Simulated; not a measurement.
# BP (NiAs type): the structure under pressure, part 4 of 4

The task, for BP (NiAs type): follow the structure under pressure.

DFT r2SCAN, scalar-relativistic, plane waves, PAW. The steps go on from the part before.

## (5) Cell and atoms relaxed at 180 GPa

It takes the final geometry of step 4.

input.yaml

```yaml
crystal:
  lattice:
    - [2.6537986343, 0.0, 0.0]
    - [-1.3268993172, 2.2982570339, 0.0]
    - [0.0, 0.0, 4.4915493975]
  atoms:
    - { symbol: B, position: [0.0, 0.0, 0.0] }
    - { symbol: B, position: [0.0, 0.0, 0.5] }
    - { symbol: P, position: [0.3333333333, 0.6666666667, 0.25] }
    - { symbol: P, position: [0.6666666667, 0.3333333333, 0.75] }
scf:
  occupations: { method: gaussian, width: 0.1 }
output:
  forces: true
  stress: true
  eigenvalues: true
  write_density: true
  write_potential: true
  elf: true
  volumetric_format: npy
hamiltonian:
  xc: r2scan
basis:
  ecutwfc: 560
kpoints:
  mp_grid: { grid: [18, 18, 10] }
relax:
  f_tol: 0.003
  max_steps: 60
  cell: { stress_tol: 0.02, p_target: 180 }
```

The run is started by

```
$ dft run input.yaml --threads 1 --pin off --max-ram 2867MiB --backend cpu --events-out ev --progress --plain --runs-dir out
```

What it wrote:

```text
Engine: dft, x86_64-unknown-linux-gnu
Pseudopotentials: kind: paw
Pseudopotential: B, paw, valence charge 3, recommended cutoff 500 eV (meta_gga), B.paw
Pseudopotential: P, paw, valence charge 5, recommended cutoff 500 eV (meta_gga), P.paw
Functional definition: r2SCAN
  parameter k0 = 0.174
  parameter k1 = 0.065
  parameter a1 = 4.9479
  exchange = r2scan_x(k0 = k0, k1 = k1, a1 = a1)
  correlation = r2scan_c
Crystal: 4 atoms, lattice volume = 27.394 Å³
Basis set: ecut = 560 eV, 809 PW (Γ), exchange–correlation on 96×96×144 points (64 copies of the dense FFT grid, shifted against one another)
Bands: 12, of which v1, the nominal top of the filled ones, is band 8 counted from 1 (7 counted from 0)
Symmetry: 24 space group operations
Space group: P63/mmc (ITA 194), of the structure as read, at distance tolerance 3.0e-5 Å
k-points: 222 of 3240
Non-local potential: B, projectors of the file, l = 0: 2, l = 1: 2, l = 2: 1
Non-local potential: P, projectors of the file, l = 0: 2, l = 1: 2, l = 2: 2
PAW form: soft (Blöchl's): semilocal exchange-correlation on the pseudo side does not see the compensation charge
PAW frozen core: B, regenerated for the run's functional (the file was generated under x = pbe(κ = 0.804, μ = 0.2195149727645171), c = pbe(β = 0.06672455060314922))
PAW frozen core: P, regenerated for the run's functional (the file was generated under x = pbe(κ = 0.804, μ = 0.2195149727645171), c = pbe(β = 0.06672455060314922))
PAW one-centre angular grid: B, 302 points (default); XC on 160 Gauss nodes
PAW one-centre angular grid: P, 302 points (default); XC on 160 Gauss nodes
Initial density: superposition of atomic densities (neutral atoms: chi_scale 0, normalization atom), corrected by the library's trained network
Initial wavefunctions: pseudopotential atomic-orbital guess
Functional: x = r2scan, c = r2scan; τ floored in thin density (d = 2e-4 eV/Å³)
SCF iter   1: F=—  HF=-1823.481429 eV  |F-HF|=—  |Δ(HF+E_count)|=         —  Δρ=2.02e-2  dr2=9.57e-2  dr2_τ=5.57e-1  ethr=1.77e-3  ⟨swp⟩=6.0  Hψ=19221  notcnv=0
preconditioner: auto → none  [metal: Δε(μ)=0.010 eV  Ē_g=13.304 eV  σ=0.100 eV  W_gap=0.05  n_scr=2 (ndim 8)  ℏωp=28.4 eV  f_vac=0.000  D(μ)=0.75/eV (n_scr^D=2)  sad-step TF]
SCF iter   2: F=—  HF=-1823.607347 eV  |F-HF|=—  |Δ(HF+E_count)|=   1.26e-1  Δρ=1.21e-2  dr2=3.06e-2  dr2_τ=1.04e-3  ethr=5.98e-4  ⟨swp⟩=2.0  Hψ=7058  notcnv=0  defer=41
SCF iter   3: F=—  HF=-1823.615656 eV  |F-HF|=—  |Δ(HF+E_count)|=   8.31e-3  Δρ=2.06e-3  dr2=9.02e-4  dr2_τ=9.36e-5  ethr=1.91e-4  ⟨swp⟩=2.4  Hψ=4910  notcnv=0  defer=41
SCF iter   4: F=—  HF=-1823.615543 eV  |F-HF|=—  |Δ(HF+E_count)|=   1.14e-4  Δρ=6.45e-4  dr2=5.65e-5  dr2_τ=2.92e-6  ethr=5.63e-6  ⟨swp⟩=2.4  Hψ=4334  notcnv=0  defer=41
SCF iter   5: F=—  HF=-1823.615548 eV  |F-HF|=—  |Δ(HF+E_count)|=   5.71e-6  Δρ=9.30e-5  dr2=1.39e-6  dr2_τ=8.52e-8  ethr=3.53e-7  ⟨swp⟩=2.0  Hψ=4121  notcnv=0  defer=41
SCF iter   6: F=-1823.615549 eV  HF=-1823.615549 eV  |F-HF|=7.94e-9  |Δ(HF+E_count)|=   9.60e-8  Δρ=1.25e-5  dr2=2.04e-8  dr2_τ=1.25e-9  ethr=6.25e-10  ⟨swp⟩=11.0  Hψ=21637  notcnv=0
SCF 1 converged in 6 iterations: F = -1823.615549 eV  dr2 = 2.04e-8
relax step   1: F+E_penalty+E_count = -1823.61554853 eV  Δ(F+E_penalty+E_count) = +0.000e0 eV  max|allowed force component| = 3.238e-16 eV/Å  Δτ_max = 0.0000 Å  P = +140.001 GPa  Ω = 27.394 Å³  (6 SCF iters, dr2 threshold 1.00e-7 eV, accepted)
Crystal: 4 atoms, lattice volume = 26.340 Å³
Basis set: ecut = 560 eV, 761 PW (Γ), exchange–correlation on 96×96×144 points (64 copies of the dense FFT grid, shifted against one another)
Initial density: handed on by an earlier stage of this run
Initial wavefunctions: those handed on with the density
iter 1 solved again at ethr=8.85e-5 eV; its pass at ethr=3.10e-3 eV (dr2=1.42e-2 eV) is discarded
SCF iter   1: F=—  HF=-1822.610586 eV  |F-HF|=—  |Δ(HF+E_count)|=         —  Δρ=7.22e-3  dr2=1.40e-2  dr2_τ=1.09e-2  ethr=8.85e-5  ⟨swp⟩=1.0  Hψ=20029  notcnv=0
preconditioner: auto → none  [metal: Δε(μ)=0.013 eV  Ē_g=13.648 eV  σ=0.100 eV  W_gap=0.08  n_scr=2 (ndim 8)  ℏωp=28.9 eV  f_vac=0.000  D(μ)=0.74/eV (n_scr^D=2)]
SCF iter   2: F=—  HF=-1822.616033 eV  |F-HF|=—  |Δ(HF+E_count)|=   5.45e-3  Δρ=1.75e-3  dr2=5.45e-4  dr2_τ=1.28e-4  ethr=8.77e-5  ⟨swp⟩=2.1  Hψ=4506  notcnv=0
SCF iter   3: F=—  HF=-1822.616123 eV  |F-HF|=—  |Δ(HF+E_count)|=   9.06e-5  Δρ=5.97e-4  dr2=4.04e-5  dr2_τ=8.58e-6  ethr=3.41e-6  ⟨swp⟩=2.5  Hψ=4441  notcnv=0
SCF iter   4: F=—  HF=-1822.616153 eV  |F-HF|=—  |Δ(HF+E_count)|=   3.01e-5  Δρ=5.94e-5  dr2=3.77e-7  dr2_τ=2.49e-8  ethr=2.50e-9  ⟨swp⟩=10.0  Hψ=24102  notcnv=0
SCF iter   5: F=-1822.616154 eV  HF=-1822.616154 eV  |F-HF|=1.07e-8  |Δ(HF+E_count)|=   6.39e-7  Δρ=7.69e-6  dr2=6.48e-9  dr2_τ=5.12e-10  ethr=2.35e-9  ⟨swp⟩=6.4  Hψ=16833  notcnv=0
SCF 2 converged in 5 iterations: F = -1822.616154 eV  dr2 = 6.48e-9
relax step   2: F+E_penalty+E_count = -1822.61615405 eV  Δ(F+E_penalty+E_count) = +9.994e-1 eV  max|allowed force component| = 2.683e-16 eV/Å  Δτ_max = 0.0000 Å  P = +164.478 GPa  Ω = 26.340 Å³  energy of the carried Pulay correction = +2.011e-4 eV  (5 SCF iters, dr2 threshold 4.00e-7 eV, accepted)
Crystal: 4 atoms, lattice volume = 25.712 Å³
Basis set: ecut = 560 eV, 749 PW (Γ), exchange–correlation on 96×96×144 points (64 copies of the dense FFT grid, shifted against one another)
iter 1 solved again at ethr=3.48e-5 eV; its pass at ethr=3.10e-3 eV (dr2=5.57e-3 eV) is discarded
SCF iter   1: F=—  HF=-1821.937248 eV  |F-HF|=—  |Δ(HF+E_count)|=         —  Δρ=4.59e-3  dr2=5.43e-3  dr2_τ=4.45e-3  ethr=3.48e-5  ⟨swp⟩=1.8  Hψ=19388  notcnv=0
preconditioner: auto → none  [metal: Δε(μ)=0.017 eV  Ē_g=13.850 eV  σ=0.100 eV  W_gap=0.09  n_scr=2 (ndim 8)  ℏωp=29.3 eV  f_vac=0.000  D(μ)=0.71/eV (n_scr^D=2)]
SCF iter   2: F=—  HF=-1821.939428 eV  |F-HF|=—  |Δ(HF+E_count)|=   2.18e-3  Δρ=1.15e-3  dr2=2.30e-4  dr2_τ=4.87e-5  ethr=3.39e-5  ⟨swp⟩=2.2  Hψ=4200  notcnv=0
SCF iter   3: F=—  HF=-1821.939455 eV  |F-HF|=—  |Δ(HF+E_count)|=   2.76e-5  Δρ=3.72e-4  dr2=1.46e-5  dr2_τ=3.37e-6  ethr=1.44e-6  ⟨swp⟩=2.6  Hψ=4455  notcnv=0
SCF iter   4: F=-1821.939468 eV  HF=-1821.939467 eV  |F-HF|=2.84e-7  |Δ(HF+E_count)|=   1.21e-5  Δρ=4.00e-5  dr2=1.66e-7  dr2_τ=1.06e-8  ethr=2.50e-9  ⟨swp⟩=9.0  Hψ=23077  notcnv=0
SCF 3 converged in 4 iterations: F = -1821.939468 eV  dr2 = 1.66e-7
relax step   3: F+E_penalty+E_count = -1821.93946772 eV  Δ(F+E_penalty+E_count) = +6.767e-1 eV  max|allowed force component| = 2.961e-16 eV/Å  Δτ_max = 0.0000 Å  P = +180.960 GPa  Ω = 25.712 Å³  energy of the carried Pulay correction = +3.248e-4 eV  (4 SCF iters, dr2 threshold 4.00e-7 eV, accepted)
Crystal: 4 atoms, lattice volume = 25.747 Å³
iter 1 solved again at ethr=1.14e-7 eV; its pass at ethr=3.10e-3 eV (dr2=1.83e-5 eV) is discarded
SCF iter   1: F=—  HF=-1821.978963 eV  |F-HF|=—  |Δ(HF+E_count)|=         —  Δρ=2.63e-4  dr2=1.79e-5  dr2_τ=1.45e-5  ethr=1.14e-7  ⟨swp⟩=2.1  Hψ=18969  notcnv=0
preconditioner: auto → none  [metal: Δε(μ)=0.020 eV  Ē_g=13.835 eV  σ=0.100 eV  W_gap=0.11  n_scr=2 (ndim 8)  ℏωp=29.3 eV  f_vac=0.000  D(μ)=0.71/eV (n_scr^D=2)]
SCF iter   2: F=—  HF=-1821.978968 eV  |F-HF|=—  |Δ(HF+E_count)|=   4.71e-6  Δρ=5.43e-5  dr2=5.97e-7  dr2_τ=1.57e-7  ethr=1.12e-7  ⟨swp⟩=2.4  Hψ=4248  notcnv=0
SCF iter   3: F=-1821.978968 eV  HF=-1821.978968 eV  |F-HF|=1.69e-8  |Δ(HF+E_count)|=   2.26e-7  Δρ=1.38e-5  dr2=1.79e-8  dr2_τ=9.83e-9  ethr=2.50e-9  ⟨swp⟩=9.5  Hψ=20450  notcnv=0
SCF 4 converged in 3 iterations: F = -1821.978968 eV  dr2 = 1.79e-8
relax step   4: F+E_penalty+E_count = -1821.97896758 eV  Δ(F+E_penalty+E_count) = -3.950e-2 eV  max|allowed force component| = 2.498e-16 eV/Å  Δτ_max = 0.0000 Å  P = +179.995 GPa  Ω = 25.747 Å³  energy of the carried Pulay correction = +3.178e-4 eV  (3 SCF iters, dr2 threshold 4.00e-7 eV, accepted)
Initial wavefunctions: pseudopotential atomic-orbital guess (no wavefunctions were taken with the density)
iter 1 solved again at ethr=1.35e-7 eV; its pass at ethr=3.10e-3 eV (dr2=2.16e-5 eV) is discarded
SCF iter   1: F=—  HF=-1821.978628 eV  |F-HF|=—  |Δ(HF+E_count)|=         —  Δρ=5.73e-5  dr2=7.36e-8  dr2_τ=2.57e-7  ethr=1.35e-7  ⟨swp⟩=3.1  Hψ=27402  notcnv=0
SCF iter   2: F=—  HF=-1821.978629 eV  |F-HF|=—  |Δ(HF+E_count)|=   6.06e-7  Δρ=2.95e-5  dr2=1.94e-8  dr2_τ=2.89e-8  ethr=4.60e-10  ⟨swp⟩=2.0  Hψ=4433  notcnv=0
SCF iter   3: F=—  HF=-1821.978629 eV  |F-HF|=—  |Δ(HF+E_count)|=   2.63e-7  Δρ=1.68e-6  dr2=5.25e-10  dr2_τ=6.07e-11  ethr=1.21e-10  ⟨swp⟩=2.0  Hψ=4438  notcnv=0
SCF iter   4: F=—  HF=-1821.978629 eV  |F-HF|=—  |Δ(HF+E_count)|=  1.95e-10  Δρ=5.97e-7  dr2=4.91e-11  dr2_τ=9.19e-12  ethr=3.28e-12  ⟨swp⟩=2.6  Hψ=4505  notcnv=0
SCF iter   5: F=—  HF=-1821.978629 eV  |F-HF|=—  |Δ(HF+E_count)|=  5.43e-11  Δρ=2.35e-7  dr2=9.44e-12  dr2_τ=9.48e-13  ethr=1.00e-12  ⟨swp⟩=6.4  Hψ=13005  notcnv=0
SCF iter   6: F=-1821.978629 eV  HF=-1821.978629 eV  |F-HF|=2.05e-12  |Δ(HF+E_count)|=  3.18e-12  Δρ=4.48e-8  dr2=3.52e-13  dr2_τ=1.07e-14  ethr=1.00e-12  ⟨swp⟩=5.0  Hψ=10534  notcnv=0
SCF 5 converged in 6 iterations: F = -1821.978629 eV  dr2 = 3.52e-13
relax step   5: F+E_penalty+E_count = -1821.97862917 eV  Δ(F+E_penalty+E_count) = +3.384e-4 eV  max|allowed force component| = 2.961e-16 eV/Å  Δτ_max = 0.0000 Å  P = +180.000 GPa  Ω = 25.747 Å³  stress off target by 9.65e-3 GPa  SCF on the basis re-selected at this cell (its energy is not comparable with the rows above)  (6 SCF iters)
basis re-selected at this cell: Δ(F+E_penalty+E_count) = +3.384e-4 eV, ΔP = +0.004 GPa vs the last step (what re-selecting the basis moved, of the pressure what is left beyond the Pulay correction that the steps carried, after the strain that the cell walked since its last selection, with what the two solves' SCF thresholds leave and, on support functions, any second-order correction that the steps lacked; it is no measure of the basis error at this ecutwfc). This SCF's stress stands 9.65e-3 GPa from its target on what of the cell is left free (relax.cell.stress_tol is 2.00e-2 GPa) and its largest allowed force component is 2.96e-16 eV/Å (relax.f_tol is 3.00e-3 eV/Å): within both
SCF converged after 6 iterations
Free energy (F): -1821.978629 eV
Harris-Foulkes:  -1821.978629 eV  (|F-HF|=2.05e-12)
Internal energy: -1821.975088 eV  (E = F + TS)
E sigma→0 (E₀):  -1821.976859 eV
Entropy (-TS):   -0.003541 eV (-0.885 meV/atom)
Fermi energy:    20.427241 eV
--- Per-component energies (eV) ---
  E_band       = 172.240078
  E_kinetic    = 298.634822
  E_local      = 20.154827  (includes V_loc(G=0)·N_el)
  E_nonlocal   = 94.354675
  E_hartree    = 6.540654
  E_xc         = -199.617384
  E_vxc        = -243.338644  (∫ρ·V_xc dr)
  E_paw        = -1313.475157  (= ΣΔE_a)
  E_vpaw       = -22.552416  (= ΣTr[D̂ρ^β])
  E_aug_tail   = -0.000001  (compensation charges beyond the density's cutoff)
  E_vtau       = 11.905511  (kinetic-family band-sum trace: ∫τ·v_τ [+ j·A + Jᵃ·Aᵃ] dr)
  E_ewald      = -728.348956
  E_core_change = -0.218568  (= ΣΔE_core)
  E_smearing   = -0.003541  (= −TS)
  E_closure    = 0.000000  (closes the sum)
  Σ components = -1821.978629   (vs F -1821.978629, Δ=0.00e0)
--- Forces (eV/Å), atoms counted from 1 ---
  atom   1  B     -0.00000000    -0.00000000    -0.00000000
  atom   2  B      0.00000000    -0.00000000    -0.00000000
  atom   3  P     -0.00000000     0.00000000     0.00000000
  atom   4  P     -0.00000000    -0.00000000     0.00000000
  max |Σ_I F_I| component: 3.33e-16 eV/Å
--- Stress (GPa, compression-positive) ---
      179.994860       0.000000       0.000000
        0.000000     179.994860       0.000000
        0.000000       0.000000     180.009654
  P = ⅓ Tr σ = 179.9998 GPa (1799.998 kbar)
--- Band table (eV; the first three rows and the last of 222) ---
  k-point 0: bands = ["-3.4226", "2.6763", "4.5391", "18.7595", "18.7595", "20.6693", "23.3013", "23.3013", "24.1874", "24.1874", "26.1913", "29.7161"]
  k-point 1: bands = ["-3.3524", "2.0102", "5.3337", "18.8289", "18.8289", "19.8293", "23.1566", "23.1566", "24.1228", "24.1228", "26.9498", "29.0870"]
  k-point 2: bands = ["-3.1422", "0.9618", "6.7668", "18.0641", "19.0362", "19.0362", "22.6398", "22.6398", "24.1809", "24.1809", "28.0737", "28.0737"]
  k-point 221: bands = ["6.8543", "6.8543", "6.9691", "6.9691", "7.8606", "7.8606", "19.9762", "19.9762", "20.7996", "20.7996", "23.9308", "23.9308"]
--- Relaxed structure (4 steps of the walk, 4 accepted, 1 SCFs on fresh bases) ---
  F+E_penalty+E_count = -1821.97862917 eV   max|allowed force component| = 2.961e-16 eV/Å   (the final SCF, on the basis selected at the relaxed cell)
  cell:  # Å, volume = 25.7471 Å³
    - [2.5948107650812804, 2.822583904192534e-11, 0.0]
    - [-1.2974053825650844, 2.247172040559611, 0.0]
    - [0.0, 0.0, 4.4155721969503325]
  atoms:
    - { symbol: B, position: [-7.357810128369891e-35, -6.546842875613755e-36, 1.1166397426910247e-37] }
    - { symbol: B, position: [7.4029622702701354e-37, -3.055193342393645e-36, 0.5] }
    - { symbol: P, position: [0.33333333333333337, 0.6666666666666667, 0.25] }
    - { symbol: P, position: [0.6666666666666667, 0.3333333333333333, 0.7500000000000001] }
```

It took 81 s on 1 thread of Intel Xeon at 2.30GHz, shared host; peak memory 0.56 GiB.

Step by step:

```
step  E - E(step 1) (eV/cell)  largest force component (eV/Å)  pressure (GPa)  volume (Å³)
   1                   0.0000                          0.0000          140.00        27.39
   2                   0.9994                          0.0000          164.48        26.34
   3                   1.6761                          0.0000          180.96        25.71
   4                   1.6366                          0.0000          180.00        25.75
   5                   1.6369                          0.0000          180.00        25.75
```

Step 1 is the start. Step 5 repeats the geometry before it on a plane-wave basis chosen anew for that cell, so its energy need not be comparable with the rows above.

«Before» is this run's own start.

|  | before | after | change |
| --- | --- | --- | --- |
| a (Å) | 2.654 | 2.595 | -2.2 % |
| b (Å) | 2.654 | 2.595 | -2.2 % |
| c (Å) | 4.492 | 4.416 | -1.7 % |
| volume (Å³/atom) | 6.85 | 6.44 | -6.0 % |
| shortest distance (Å) | 1.900 | 1.861 | -2.0 % |
| space group (0.01 Å) | P6_3/mmc | P6_3/mmc | same |

Forces and stress were held to the start's 24 operations: a distortion of lower symmetry was not tested.

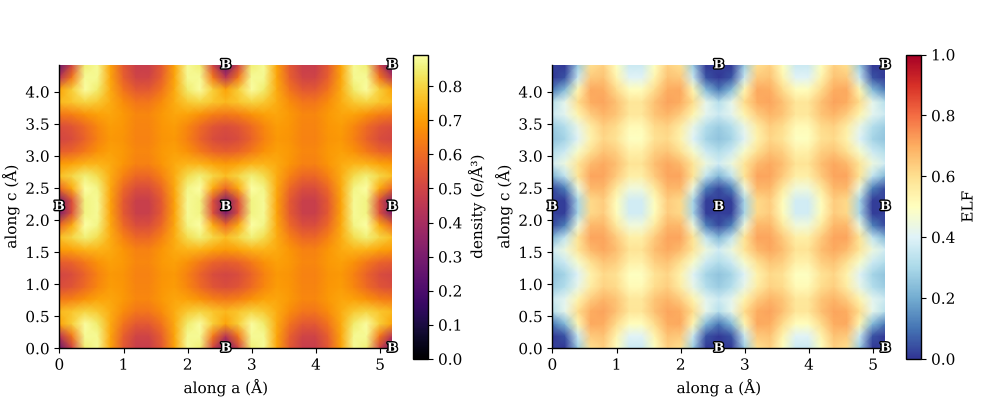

Density (left) and ELF (right) in a lattice plane of the grid's cell (edges 2.59 and 4.42 Å, at 1.000 of the third edge), which holds B. Only atoms in the plane are labelled. Both are smooth fields of the valence electrons: close to the nuclei they are not physical.

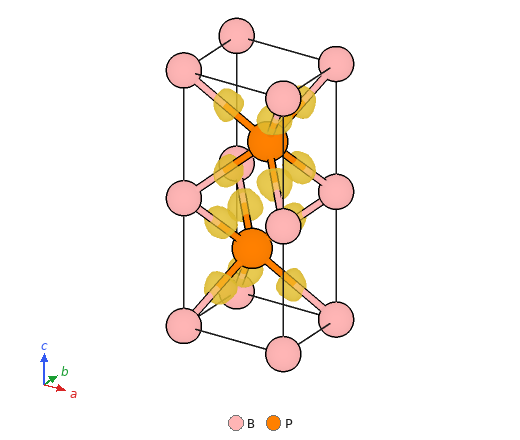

Surface of ELF = 0.78, drawn in one cell.

Outside the cores ELF peaks at 0.84 on the P–B line, 0.8 Å from P.

## (6) Summary of results

The summary covers parts 1 to 4.

```
step  volume (Å³/atom)  pressure (GPa)  energy above the lowest (meV/atom)  gap on the mesh (eV)  time
   2              8.12            60.0                                 0.0                  0.00  90 s
   3              7.38           100.0                               363.4                  0.00  89 s
   4              6.85           140.0                               755.9                  0.00  94 s
   5              6.44           180.0                              1165.2                  0.00  81 s
```

What this shows: From 60 to 180 GPa the volume falls by 20.7 %; both ends are metals on the mesh. The space group stays P6_3/mmc, which the runs' symmetry holds.
